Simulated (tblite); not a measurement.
## Run report: C$_{2}$H$_{4}$Al (charge +1), frequency calculation

- system: C$_{2}$H$_{4}$Al, charge +1, SMILES [CH+]=[Al][CH3]
- method: GFN2-xTB harmonic vibrations, gas phase (tblite 0.8.0)

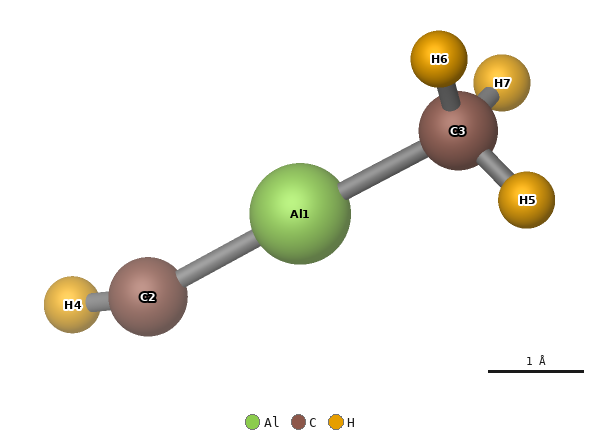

**Figure 1.** The input geometry (ball-and-stick view, seen at a tilt; atoms are numbered from 1 in the order of the input). Sticks mark near contacts. Bond lengths as drawn: Al–C 1.89 to 1.96 Å and C–H 1.09 to 1.10 Å.

Input:
```
{"job": {"kind": "ir", "xc": "GFN2-xTB", "basis": "xTB"}, "charge": 1, "multiplicity": 1}
Al     0.702088    -0.628774     0.112562
C      0.946266     0.585735    -1.321345
C      0.453863    -1.924408     1.568138
H      1.062742     1.627948    -1.625912
H      1.084303    -2.816967     1.423457
H     -0.598337    -2.250564     1.625333
H      0.729013    -1.451189     2.525191
```

The first line tells a small driver script what to run in tblite; the rest is the geometry in Å.

Machine: 1 CPU thread, shared host.

Command:
```bash
OMP_NUM_THREADS=1 python <driver script> task.json out
```

Output:
```
mode    cm-1     km/mol
  1      30.2    100.57
  2     219.1     80.89
  3     244.5      1.59
  4     252.4     23.48
  5     571.7      1.67
  6     617.7     59.33
  7     623.8     63.09
  8     848.5     13.16
  9    1187.3      1.91
 10    1295.8     30.73
 11    1310.8     32.32
 12    2859.0     41.41
 13    2862.1     53.64
 14    2869.5     42.04
 15    2926.6     99.27
ZPE 111.964  H(298)-E 129.665  G(298)-E 40.627 kJ/mol  S 298.64 J/(mol K)
```

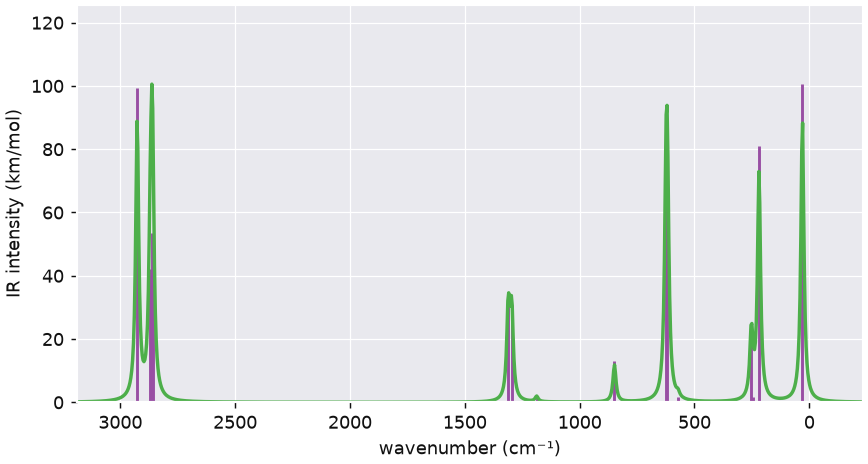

**Figure 2.** Harmonic infrared spectrum, unscaled: sticks (degenerate modes added up, dark ones marked on the axis) with a Lorentzian envelope of 16 cm⁻¹ full width, scaled to the tallest stick. 15 modes from 30 to 2927 cm⁻¹, none imaginary. The strongest line is at 30 cm⁻¹ (101 km/mol). All modes, in cm⁻¹ (km/mol): 30 (101), 219 (81), 244 (1.6), 252 (23), 572 (1.7), 618 (59), 624 (63), 848 (13.2), 1187 (1.9), 1296 (31), 1311 (32), 2859 (41), 2862 (54), 2870 (42), 2927 (99).

Summary:

| quantity | value |
| --- | --- |
| outcome | converged |
| total energy | −183.7961 eV |
| zero-point energy | 26.7600 kcal/mol |
| peak memory | 0.42 GiB |

Time and hardware: a run of the GFN2-xTB harmonic vibrations calculation behind this (7 atoms in its input) took 0.38 s on one thread of Intel Xeon Platinum 8175M. The machine was shared with other jobs.
